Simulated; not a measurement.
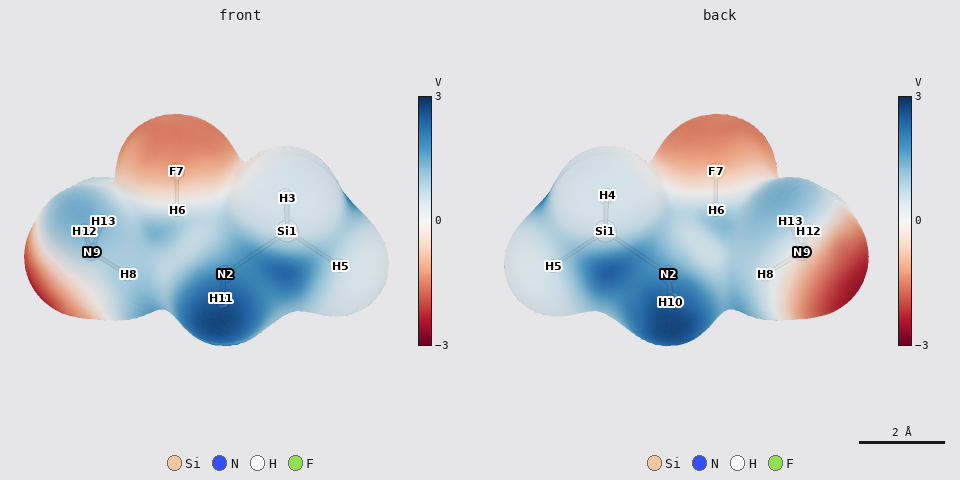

The picture shows: H5NSi···HF···NH3. The molecular electrostatic potential painted on the density surface at 0.004 e/bohr³, seen from the front and from behind; red is negative and blue positive.

Not at a stationary point (largest force 1.3 eV/Å).

Theory: UKS r2SCAN/def2-SVP.

```xyz
13

Si   -1.4250    0.9858   -1.0595
N    -0.6089   -0.5358   -0.5390
H    -0.4813    1.7132   -1.9457
H    -1.7673    1.7501    0.1675
H    -2.6873    0.7121   -1.8179
H     0.7744    0.4303    0.3212
F     1.1298    1.2736    0.4472
H     0.9633   -1.4315    0.9174
N     1.7125   -1.2791    1.5933
H    -1.2117   -1.1463    0.0155
H    -0.2655   -1.0916   -1.3245
H     2.4780   -0.8766    1.0510
H     1.3889   -0.5042    2.1735
```

**Describe the electrostatic potential map.**

The most negative region (about −2.5 V) lies over N9, the most positive (about +2.7 V) over H10 and H11. N9 is a likely acceptor of a hydrogen bond.

Time and hardware: the r2SCAN/def2-SVP relaxation behind this (13 atoms in its input) took 78 s (wall time) on 4 threads of Arm Neoverse N1, with a peak memory of 0.23 GiB. The host was shared, so the time is rough. The program was a development build.
